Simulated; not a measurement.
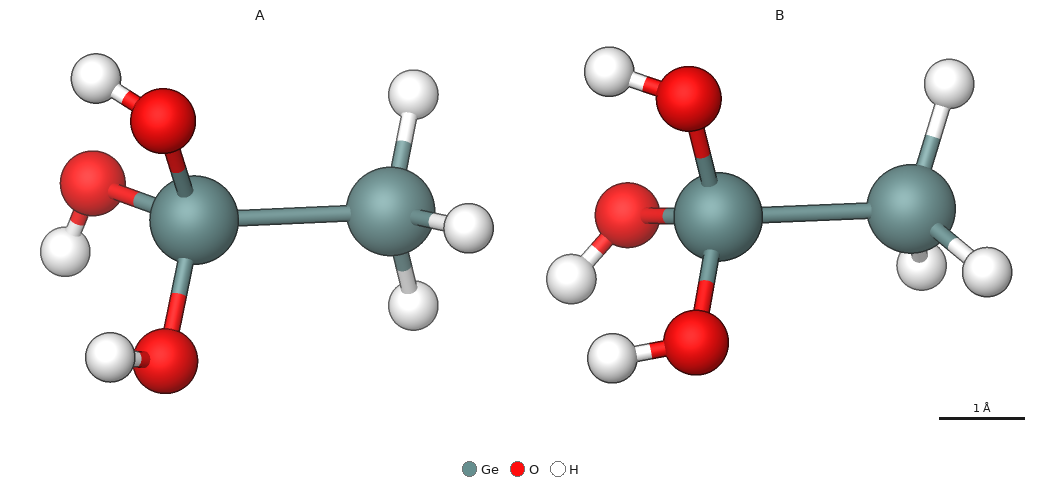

Two geometries of Ge2H6O3, drawn at one scale. One is the start of a relaxation, the other its converged end. Style: ball-and-stick. Shown from a free direction.

These are results of an electronic-structure code, RKS PBE/def2-SVP, not measurements. Set-up: no spin polarisation; force threshold 0.02 eV/Å; at most 40 steps.

Which one is relaxed?

Answer. Structure A is the relaxed one. The run prepares the start of a later molecular dynamics calculation, from a guessed geometry. After 13 accepted moves (14 points after the start) the energy has fallen by 0.270 eV. The largest force component goes from 1.9 to 0.011 eV/Å. The line search rejected the trial step at point 7 of the run, counted from 0. The forces were under the threshold at step 8 (counted from 0), but the run went on from there. The largest moves after the best rigid fit, 0.60 Å, are those of H atoms. By element the largest moves are H 0.60 Å, O 0.44 Å, Ge 0.07 Å. Among the contacts that change: Ge–O 1.769 → 1.806 Å, H–O 1.010 → 0.976 Å, Ge–Ge 2.400 → 2.433 Å. Bond angles that change, for instance: O–Ge–O 109.5° → 102.8°, Ge–Ge–O 109.5° → 114.7°, Ge–Ge–O 109.5° → 112.4°. Among other motions, groups turn about Ge–O by about 50°, Ge–Ge by about 35°, Ge–O by about 35°.

Run time: the PBE/def2-SVP relaxation behind this (11 atoms in its input) took 23 s of wall time on 4 threads of Intel Xeon Platinum 8259CL (Skylake/Cascade Lake), with a peak memory of 0.23 GiB. Command: `dft run input.yaml --threads 4 --pin off --max-ram 5120MiB --backend cpu --events-out ev --progress --plain --runs-dir out`. The host was shared with other jobs. The program was a development build.
